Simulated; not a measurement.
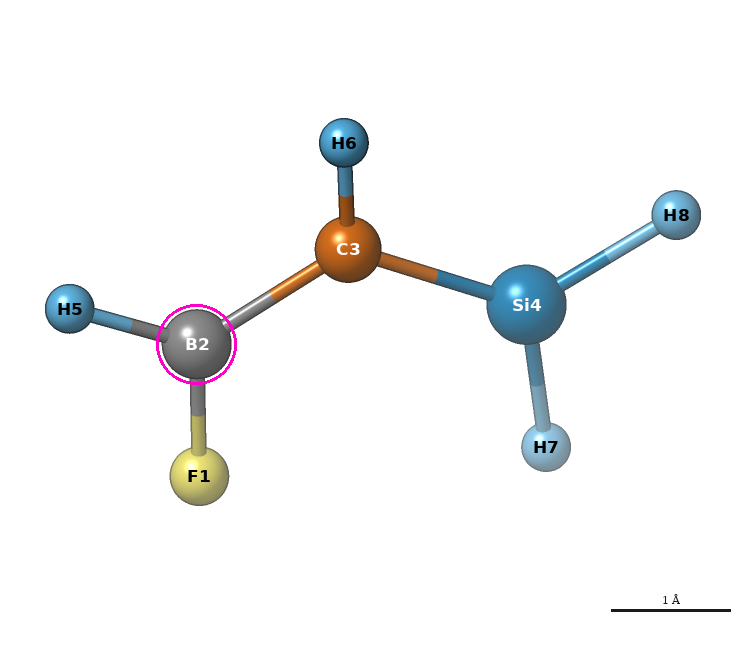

Orthographic view. Distant atoms are faded towards the background colour. The computed structure is the end point of a PBE0-D4/def2-TZVP optimisation. No frequency run is at hand to confirm it as a minimum.

> Name the neighbours of the circled atom.

The circled atom is B2; it is bonded to F1, C3, H5.

> Which two atoms are farthest apart in space?

H5 and H8, 5.21 Å.

> What is the shortest path along bonds from the circled atom to H8?

B2–C3–Si4–H8, 3 bonds; through space the two are 4.18 Å apart.

> Which atom is farthest from the viewer?

H7, 1.1 Å behind the mean position.

The PBE0-D4/def2-TZVP run behind this (8 atoms in its input) took 27 s on 2 threads of Arm Neoverse V2. The host was shared with other jobs. The program was a development build.
